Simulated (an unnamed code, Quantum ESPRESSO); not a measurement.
# STM maps of Cu(111), 3 layers, 2×2 cell, Se on a fcc site, part 2 of 4

Wanted: constant-height and constant-current maps of Cu(111), 3 layers, 2×2 cell, Se on a fcc site.

Quantum ESPRESSO 7.5; plane-wave DFT, PBEsol, GBRV ultrasoft pseudopotentials; geometry and cross-check by the unnamed code with PAW datasets.

So far. Step 2 (Geometry from the unnamed code): The relaxation lowers the energy by 20 meV an atom. Held were the atoms numbered 1, 2, 3 and 4; the forces quoted are those on the free ones.

## (3) Ground state

The faces differ, yet the run goes without a dipole correction: the window maps sit close to the surface, but its vacuum levels are no clean work functions.

Level of this step: plane-wave DFT, PBEsol, GBRV ultrasoft pseudopotentials (Quantum ESPRESSO 7.5).

scf.in reads:

```
&control
  prefix = 'scf'
  outdir = './out'
  pseudo_dir = './pseudo'
  calculation = 'scf'
  tprnfor = .true.
/
&system
  ibrav = 0
  nat = 13
  ntyp = 2
  ecutwfc = 40
  ecutrho = 200
  occupations = 'smearing'
  smearing = 'gaussian'
  degauss = 0.01
/
&electrons
  conv_thr = 1e-07
  mixing_beta = 0.4
  electron_maxstep = 120
  mixing_mode = 'local-TF'
/
ATOMIC_SPECIES
  Cu  63.5460  cu_pbesol_v1.2.uspp.F.UPF
  Se  78.9710  se_pbesol_v1.uspp.F.UPF
CELL_PARAMETERS angstrom
  5.10531096016979 0.00000000000000 0.00000000000000
  2.55265548008490 4.42132898572616 0.00000000000000
  0.00000000000000 0.00000000000000 21.16846894350000
ATOMIC_POSITIONS crystal
  Cu  0.166666666667 0.166666666667 0.354300541100
  Cu  0.166666666667 0.666666666667 0.354300541100
  Cu  0.666666666667 0.166666666667 0.354300541100
  Cu  0.666666666667 0.666666666667 0.354300541100
  Cu  0.333373478241 0.333373478241 0.452822515967
  Cu  0.333373478241 0.833253043518 0.452822515967
  Cu  0.833253043518 0.333373478241 0.452822515967
  Cu  0.833333333333 0.833333333333 0.454387866285
  Cu  -0.004556437725 -0.004556437725 0.552384682502
  Cu  -0.004556437725 0.509112875450 0.552384682502
  Cu  0.509112875450 -0.004556437725 0.552384682502
  Cu  0.500000000000 0.500000000000 0.550958584205
  Se  0.166666666667 0.166666666667 0.637113902486
K_POINTS automatic
  6 6 1 0 0 0
```

The run is started by

```
$ OMP_NUM_THREADS=1 mpirun -n 8 pw.x -nk 2 -in scf.in > scf.out
```

The program printed:

```text
Program PWSCF v.7.5 starts
[citation notice left out]

     Parallel version (MPI & OpenMP), running on       8 processor cores
     Number of MPI processes:                 8
     Threads/MPI process:                     1

     MPI processes distributed on     1 nodes
[...]
Current dimensions of program PWSCF are:
     Max number of different atomic species (ntypx) = 10
     Max number of k-points (npk) =  40000
     Max angular momentum in pseudopotentials (lmaxx) =  4
     Message from routine setup:
     using ibrav=0 with symmetry is DISCOURAGED, use correct ibrav instead

     K-points division:     npool     =       2
     R & G space division:  proc/nbgrp/npool/nimage =       4
     Subspace diagonalization in iterative solution of the eigenvalue problem:
     a serial algorithm will be used

     Parallelization info
     --------------------
     sticks:   dense  smooth     PW     G-vecs:    dense   smooth      PW
     Min         321     256     75                38523    27550    4244
     Max         322     257     76                38532    27567    4247
     Sum        1285    1027    301               154105   110243   16983

     Using Slab Decomposition

     bravais-lattice index     =            0
     lattice parameter (alat)  =       9.6476  a.u.
     unit-cell volume          =    3224.4903 (a.u.)^3
     number of atoms/cell      =           13
     number of atomic types    =            2
     number of electrons       =       234.00
     number of Kohn-Sham states=          140
     kinetic-energy cutoff     =      40.0000  Ry
     charge density cutoff     =     200.0000  Ry
     scf convergence threshold =      1.0E-07
     mixing beta               =       0.4000
     number of iterations used =            8  local-TF  mixing
     Exchange-correlation= SLA  PW   PSX  PSC
                           (   1   4  10   8   0   0   0)

     celldm(1)=   9.647639  celldm(2)=   0.000000  celldm(3)=   0.000000
     celldm(4)=   0.000000  celldm(5)=   0.000000  celldm(6)=   0.000000

     crystal axes: (cart. coord. in units of alat)
               a(1) = (   1.000000   0.000000   0.000000 )
               a(2) = (   0.500000   0.866025   0.000000 )
               a(3) = (   0.000000   0.000000   4.146362 )

     reciprocal axes: (cart. coord. in units 2 pi/alat)
               b(1) = (  1.000000 -0.577350  0.000000 )
               b(2) = (  0.000000  1.154701  0.000000 )
               b(3) = (  0.000000  0.000000  0.241175 )

     PseudoPot. # 1 for Cu read from file:
     ./pseudo/cu_pbesol_v1.2.uspp.F.UPF
     Pseudo is Ultrasoft + core correction, Zval = 19.0
     Generated by new atomic code, or converted to UPF format
     Using radial grid of  867 points,  6 beta functions with:
                l(1) =   0
                l(2) =   0
                l(3) =   1
                l(4) =   1
                l(5) =   2
                l(6) =   2
     Q(r) pseudized with  8 coefficients,  rinner =    1.150   1.150   1.150
                                                       1.150   1.150

     PseudoPot. # 2 for Se read from file:
     ./pseudo/se_pbesol_v1.uspp.F.UPF
     Pseudo is Ultrasoft + core correction, Zval =  6.0
     Generated by new atomic code, or converted to UPF format
     Using radial grid of  877 points,  6 beta functions with:
                l(1) =   0
                l(2) =   0
                l(3) =   1
                l(4) =   1
                l(5) =   2
                l(6) =   2
     Q(r) pseudized with  8 coefficients,  rinner =    1.300   1.300   1.300
                                                       1.300   1.300

     atomic species   valence    mass     pseudopotential
     Cu               19.00    63.54600     Cu( 1.00)
     Se                6.00    78.97100     Se( 1.00)

      6 Sym. Ops. (no inversion) found ( 4 have fractional translation)

   Cartesian axes

     site n.     atom                  positions (alat units)
         1        Cu     tau(   1) = (   0.2500000   0.1443376   1.4690584  )
         2        Cu     tau(   2) = (   0.5000000   0.5773503   1.4690584  )
         3        Cu     tau(   3) = (   0.7500000   0.1443376   1.4690584  )
         4        Cu     tau(   4) = (   1.0000000   0.5773503   1.4690584  )
         5        Cu     tau(   5) = (   0.5000602   0.2887099   1.8775662  )
         6        Cu     tau(   6) = (   0.7500000   0.7216183   1.8775662  )
         7        Cu     tau(   7) = (   0.9999398   0.2887099   1.8775662  )
         8        Cu     tau(   8) = (   1.2500000   0.7216878   1.8840567  )
         9        Cu     tau(   9) = (  -0.0068347  -0.0039460   2.2903870  )
        10        Cu     tau(  10) = (   0.2500000   0.4409047   2.2903870  )
        11        Cu     tau(  11) = (   0.5068347  -0.0039460   2.2903870  )
        12        Cu     tau(  12) = (   0.7500000   0.4330127   2.2844739  )
        13        Se     tau(  13) = (   0.2500000   0.1443376   2.6417051  )

     number of k points=     7  Gaussian smearing, width (Ry)=  0.0100
                       cart. coord. in units 2pi/alat
        k(    1) = (   0.0000000   0.0000000   0.0000000), wk =   0.0555556
        k(    2) = (   0.0000000   0.1924501   0.0000000), wk =   0.3333333
        k(    3) = (   0.0000000   0.3849002   0.0000000), wk =   0.3333333
        k(    4) = (   0.0000000  -0.5773503   0.0000000), wk =   0.1666667
        k(    5) = (   0.1666667   0.2886751   0.0000000), wk =   0.3333333
        k(    6) = (   0.1666667  -0.6735753   0.0000000), wk =   0.6666667
        k(    7) = (   0.3333333  -0.5773503   0.0000000), wk =   0.1111111

     Dense  grid:   154105 G-vectors     FFT dimensions: (  48,  48, 192)

     Smooth grid:   110243 G-vectors     FFT dimensions: (  40,  40, 162)

     Initial potential from superposition of free atoms

     starting charge     221.9999, renormalised to     234.0000

     negative rho (up, down):  4.609E-04 0.000E+00
     Starting wfcs are  160 randomized atomic wfcs

     Self-consistent Calculation

     iteration #  1     ecut=    40.00 Ry     beta= 0.40
     Davidson diagonalization with overlap
     ethr =  1.00E-02,  avg # of iterations =  9.0

     negative rho (up, down):  1.135E-01 0.000E+00

     total energy              =   -4866.72617585 Ry
[...]
0.1097   0.1158   0.1402   0.1961   0.2123   0.2680   0.3026   0.3202
     0.3558   0.7919   0.8453   1.2619   1.7564   1.8098   2.1079   2.5965
     2.9003   3.6647   4.0992   4.1283   5.0911   6.4391   6.4540   6.5402
     6.7055   7.0549   7.3591   7.5367   7.6094   8.1238   8.5431   8.7370
     9.0210   9.0895   9.5960  10.2062

          k = 0.0000 0.3849 0.0000 ( 13777 PWs)   bands (ev):

  -110.5876-110.5044-110.4993-110.4979-110.4606-110.4564-110.4549-110.2603
  -110.2175-110.2135-110.2120-110.1633 -68.1588 -68.1329 -68.1295 -68.1113
   -68.0945 -68.0888 -68.0538 -68.0514 -68.0479 -68.0275 -68.0230 -68.0183
   -68.0103 -68.0019 -67.9935 -67.9933 -67.9874 -67.9870 -67.9802 -67.9768
   -67.9728 -67.8505 -67.8419 -67.8175 -67.7982 -67.7889 -67.7796 -67.7723
   -67.7574 -67.7566 -67.7410 -67.7389 -67.7066 -67.7029 -67.7015 -67.6727
   -11.1794  -6.1185  -4.3251  -4.0677  -3.1509  -3.0273  -2.9042  -2.8889
    -2.7046  -2.6445  -2.4773  -2.3427  -2.3062  -2.2301  -2.1498  -2.0730
    -1.8882  -1.8795  -1.7914  -1.6972  -1.6578  -1.6073  -1.5735  -1.4610
    -1.4355  -1.3698  -1.3605  -1.2582  -1.1912  -1.1531  -1.1352  -1.0648
    -1.0357  -0.9978  -0.9451  -0.9337  -0.9293  -0.8842  -0.7608  -0.7033
    -0.6761  -0.6754  -0.6445  -0.6401  -0.5747  -0.5066  -0.4923  -0.4310
    -0.3498  -0.3419  -0.2381  -0.2312  -0.2050  -0.1474  -0.1435  -0.1302
    -0.0715  -0.0102   0.0100   0.0410   0.1155   0.1272   0.1659   0.2269
     0.2370   0.5880   0.8294   1.3236   1.7122   1.7676   2.2051   2.8941
     3.1240   3.8793   4.4445   5.4015   5.6825   6.6815   7.0534   7.1171
     7.2191   7.7134   7.9458   8.3035   8.4259   8.7441   9.1522   9.3167
     9.6205   9.7215   9.8928  10.1728

          k = 0.0000-0.5774 0.0000 ( 13770 PWs)   bands (ev):

  -110.5876-110.5037-110.5000-110.4979-110.4597-110.4573-110.4549-110.2602
  -110.2168-110.2143-110.2120-110.1633 -68.1576 -68.1318 -68.1272 -68.1081
   -68.0966 -68.0880 -68.0509 -68.0475 -68.0444 -68.0313 -68.0223 -68.0154
   -68.0097 -68.0063 -67.9986 -67.9958 -67.9899 -67.9873 -67.9805 -67.9776
   -67.9729 -67.8477 -67.8327 -67.8173 -67.7944 -67.7905 -67.7857 -67.7793
   -67.7588 -67.7566 -67.7420 -67.7392 -67.7059 -67.7036 -67.7015 -67.6727
   -11.1587  -5.2179  -5.1159  -3.7009  -3.5627  -2.8280  -2.8236  -2.6302
    -2.5409  -2.5284  -2.4356  -2.2705  -2.2030  -2.0864  -2.0307  -1.9675
    -1.9292  -1.9100  -1.8325  -1.8123  -1.6700  -1.6398  -1.6251  -1.5863
    -1.5598  -1.4986  -1.3804  -1.3136  -1.2746  -1.2029  -1.1536  -1.1297
    -1.0598  -1.0560  -1.0167  -0.9718  -0.9648  -0.9468  -0.9019  -0.8976
    -0.8433  -0.7443  -0.6893  -0.6445  -0.5951  -0.5862  -0.5816  -0.5002
    -0.4727  -0.3884  -0.3799  -0.3111  -0.2837  -0.2832  -0.2390  -0.2305
    -0.1717  -0.1389  -0.0481  -0.0231   0.1065   0.1106   0.1545   0.2116
     0.2428   0.6840   0.8322   1.2305   1.7514   1.7863   2.4924   2.8795
     3.2040   3.7672   4.8421   5.5441   5.8501   6.8087   7.7152   7.9946
     8.2784   8.3774   8.4212   8.6718   8.7833   8.8227   8.9963   9.1010
     9.3792   9.4990  10.0510  10.1654

          k = 0.1667 0.2887 0.0000 ( 13776 PWs)   bands (ev):

  -110.5876-110.5046-110.4990-110.4979-110.4609-110.4561-110.4549-110.2603
  -110.2178-110.2132-110.2120-110.1633 -68.1594 -68.1332 -68.1308 -68.1125
   -68.0939 -68.0890 -68.0562 -68.0520 -68.0491 -68.0262 -68.0230 -68.0195
   -68.0113 -67.9989 -67.9942 -67.9906 -67.9874 -67.9827 -67.9825 -67.9760
   -67.9731 -67.8513 -67.8458 -67.8193 -67.7981 -67.7862 -67.7809 -67.7673
   -67.7573 -67.7566 -67.7403 -67.7389 -67.7069 -67.7026 -67.7015 -67.6727
   -11.1897  -6.3200  -4.4728  -3.5208  -3.4992  -3.1355  -2.9844  -2.8964
    -2.7185  -2.6672  -2.4935  -2.3874  -2.3498  -2.2498  -2.2297  -2.1349
    -1.9083  -1.8847  -1.8186  -1.6574  -1.6194  -1.5560  -1.4936  -1.4235
    -1.3741  -1.3527  -1.3106  -1.2144  -1.1702  -1.1595  -1.1353  -1.0681
    -1.0391  -0.9973  -0.9747  -0.9324  -0.9060  -0.8756  -0.7463  -0.6625
    -0.6528  -0.6259  -0.5270  -0.5205  -0.4954  -0.4756  -0.4396  -0.3665
    -0.3394  -0.2929  -0.2422  -0.1721  -0.1528  -0.1159  -0.0675  -0.0349
     0.0003   0.0584   0.0832   0.1015   0.1500   0.1546   0.1750   0.3587
     0.4515   0.5266   0.6977   0.7777   1.6034   1.8373   2.3508   3.0324
     3.5625   4.0270   4.1342   4.5459   5.4573   6.6582   6.8541   7.1113
     7.2525   7.6067   7.7208   7.9995   8.1098   8.6885   8.7896   8.9735
     9.5258   9.6380   9.9646  10.2603

          k = 0.1667-0.6736 0.0000 ( 13767 PWs)   bands (ev):

  -110.5876-110.5037-110.5000-110.4979-110.4597-110.4573-110.4549-110.2602
  -110.2168-110.2144-110.2120-110.1633 -68.1576 -68.1311 -68.1279 -68.1079
   -68.0973 -68.0876 -68.0508 -68.0467 -68.0439 -68.0314 -68.0256 -68.0164
   -68.0082 -68.0046 -67.9983 -67.9950 -67.9897 -67.9863 -67.9830 -67.9770
   -67.9734 -67.8460 -67.8363 -67.8127 -67.8017 -67.7900 -67.7822 -67.7773
   -67.7604 -67.7566 -67.7415 -67.7397 -67.7059 -67.7037 -67.7014 -67.6727
   -11.1589  -5.5313  -4.4858  -3.8635  -3.6022  -3.2353  -2.8099  -2.6805
    -2.4608  -2.4085  -2.3754  -2.2436  -2.1823  -2.1169  -2.0555  -1.9834
    -1.9322  -1.8517  -1.8218  -1.7544  -1.7192  -1.6932  -1.6479  -1.6024
    -1.5490  -1.4477  -1.4364  -1.3513  -1.2514  -1.2211  -1.1852  -1.1482
    -1.1363  -1.1058  -1.0302  -1.0038  -0.9650  -0.9129  -0.8761  -0.8510
    -0.7798  -0.7413  -0.7124  -0.6625  -0.5981  -0.5688  -0.4932  -0.4698
    -0.4441  -0.3784  -0.3467  -0.2904  -0.2690  -0.2293  -0.1896  -0.1261
    -0.0709  -0.0239   0.0070   0.0459   0.0749   0.0987   0.1321   0.1665
     0.1882   0.5052   0.6735   0.8297   1.3482   1.9233   2.7539   3.2414
     3.6190   4.3746   4.6640   5.4842   5.7744   6.4406   7.3109   7.6385
     7.7147   7.8814   8.1362   8.4836   8.6195   8.9340   9.2397   9.3345
     9.6879   9.7092   9.9782  10.1935

[...]
the Fermi energy is     1.7508 ev

!    total energy              =   -4885.18264065 Ry
     estimated scf accuracy    <       0.00000009 Ry
     smearing contrib. (-TS)   =      -0.00613477 Ry
     internal energy E=F+TS    =   -4885.17650589 Ry

     The total energy is F=E-TS. E is the sum of the following terms:
     one-electron contribution =  -31407.88846915 Ry
     hartree contribution      =   15723.39477320 Ry
     xc contribution           =    -489.71985691 Ry
     ewald contribution        =   11289.03704697 Ry

     convergence has been achieved in  19 iterations

     negative rho (up, down):  4.344E-04 0.000E+00

     Forces acting on atoms (cartesian axes, Ry/au):

     atom    1 type  1   force =     0.00000000    0.00000000    0.01485616
     atom    2 type  1   force =     0.00071898   -0.00041511    0.00989543
     atom    3 type  1   force =     0.00000000    0.00083021    0.00989543
     atom    4 type  1   force =    -0.00071898   -0.00041511    0.00989543
     atom    5 type  1   force =     0.00041225    0.00023801   -0.00017407
     atom    6 type  1   force =     0.00000000   -0.00047603   -0.00017407
     atom    7 type  1   force =    -0.00041225    0.00023801   -0.00017407
     atom    8 type  1   force =     0.00000000    0.00000000    0.00117439
     atom    9 type  1   force =     0.00163451    0.00094368   -0.00480482
     atom   10 type  1   force =     0.00000000   -0.00188737   -0.00480482
     atom   11 type  1   force =    -0.00163451    0.00094368   -0.00480482
     atom   12 type  1   force =     0.00000000    0.00000000   -0.00991750
     atom   13 type  2   force =     0.00000000    0.00000000   -0.02086266

     Total force =     0.033649     Total SCF correction =     0.002755

[...]
=------------------------------------------------------------------------------=
   JOB DONE.
=------------------------------------------------------------------------------=
```

Read from the output:

* free energy: -66466.2959 eV
* energy at zero smearing: -66466.2541 eV
* Fermi energy: 1.751 eV

## (4) Electrostatic potential

The electrostatic potential (plot_num = 11) is written and averaged over planes.

pot.in reads:

```
&inputpp
  prefix = 'scf'
  outdir = './out'
  filplot = 'pot.dat'
  plot_num = 11
/
```

The run is started by

```
$ OMP_NUM_THREADS=1 mpirun -n 8 pp.x -in pot.in > pot.out
```

The program printed:

```text
[banner, memory and clock lines left out]
Program POST-PROC v.7.5 starts

          URL

     ./out/scf.save/

     IMPORTANT: XC functional enforced from input :
     Exchange-correlation= PBESOL
                           (   1   4  10   8   0   0   0)
     Any further DFT definition will be discarded
     Please, verify this is what you really want

     negative rho (up, down):  4.344E-04 0.000E+00

     Calling punch_plot, plot_num =  11
     Writing data to file  pot.dat
     Message from routine chdens:
     namelist plot not found or invalid, exiting
```

This step gave:

| Property | Result |
| --- | --- |
| slope of the potential above | -0.01900 eV/Å |
| upper vacuum line continued to the top atoms, over the Fermi level | 5.188 eV |
| slope of the potential below | -0.01911 eV/Å |
| lower vacuum line continued to the bottom atoms, over the Fermi level | 4.899 eV |

The potential energy, planar mean oscillates, so the rows of the table below give means over windows of 2 Å about each position, cut where the curve ends. Its maxima inside the range that stand out by 2 % of the span (Å: eV): 8.5: 0.165, 10.7: 0.157, 12.8: 0.156. Its minima: 7.5: -24.2, 9.6: -24.3, 11.7: -24.3, 13.5: -3.82.

Electrostatic potential energy of an electron; zero at the Fermi level. Potential energy, planar mean against z; means over each step:

| z (Å) | potential energy, planar mean (eV) |
| --- | --- |
| 0 | 5.03 |
| 2 | 5.00 |
| 4 | 4.95 |
| 6 | 2.54 |
| 8 | -9.94 |
| 10 | -10.2 |
| 12 | -10.3 |
| 14 | 0.619 |
| 16 | 5.10 |
| 18 | 5.10 |
| 20 | 5.06 |

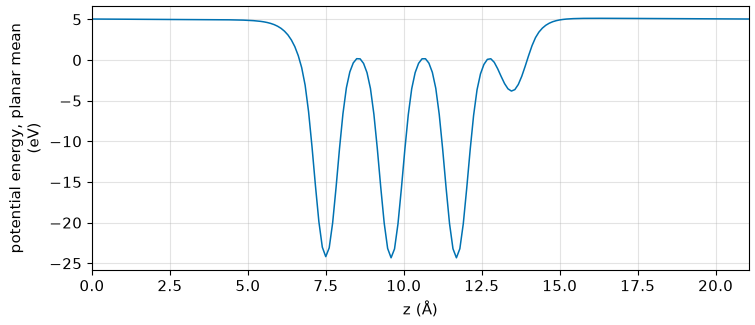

Potential energy, planar mean, plotted against z.

The vacuum slopes by 19 meV/Å, alike on both sides: the field of the images of an uncorrected polar slab, so these levels are no clean work functions.

(Part 2 of 4 ends here.)

[Logs are printed without paths, hosts, clocks, repeated set-up lines and the standing remarks that a program may print on its own settings, such as how far it seeks lower states.]

[Hosts, paths, dates, database ids (printed as entryN), source tags and the programs' standing remarks are cut or masked in the printed files.]

[Maps of the electrostatic potential energy from the unnamed code leave out the sawtooth potential of an applied field or a dipole correction, so their vacuum need not be flat; planar profiles and work functions include it.]
